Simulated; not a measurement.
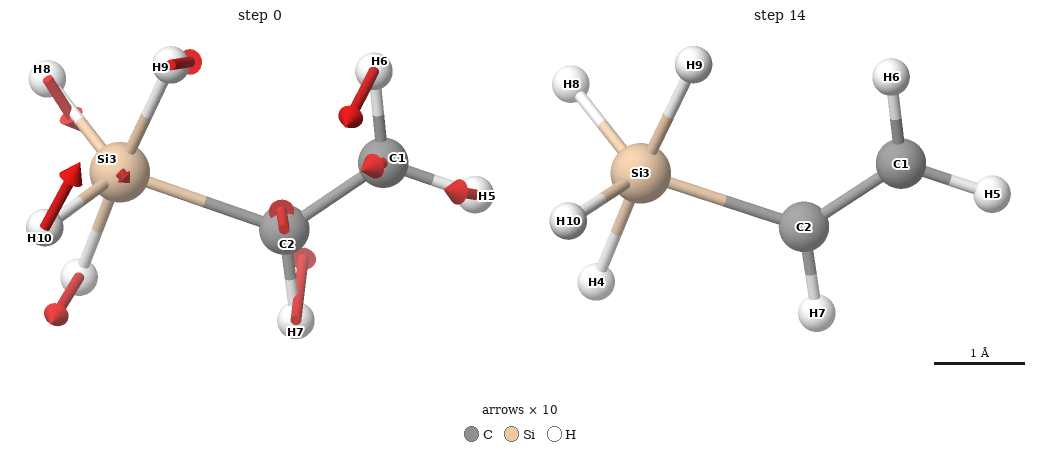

The structure of C2H7Si (charge −1) before (left) and after (right) a relaxation, at one scale. The red arrows give the displacements, 10 times their true length.

A ball-and-stick model, seen at a tilt.

Level of theory: RKS PBE0-D4/def2-TZVPD. (force threshold 0.005 eV/Å; at most 200 steps)

**What changed between the two?**

H7 moves most after the best rigid fit: 0.16 Å. Largest moves by element: H 0.16 Å, C 0.07 Å, Si 0.02 Å. Among the contacts that change: Si3–H8 1.559 → 1.534 Å, Si3–H4 1.637 → 1.613 Å, Si3–H9 1.633 → 1.612 Å, C2–Si3 1.958 → 1.937 Å. Among the angles between lasting bonds that change: C2–Si3–H8 130.3° → 126.8°, C2–Si3–H10 117.3° → 120.1°. Over 13 accepted moves (14 points after the start) the energy falls by 0.041 eV. Largest force component: 0.52 eV/Å at the start, 0.0031 eV/Å at the end. The line search rejected the trial step at point 5 of the run, counted from 0.

Timing: a run of the PBE0-D4/def2-TZVPD calculation behind this (10 atoms in its input) took 60 s on 2 threads of Arm Neoverse V2. Command: `dft run in.yaml --threads 2 --pin off --events-out ev --progress --plain --max-ram 4352MiB`. The host was shared with other jobs. The program was a development build.
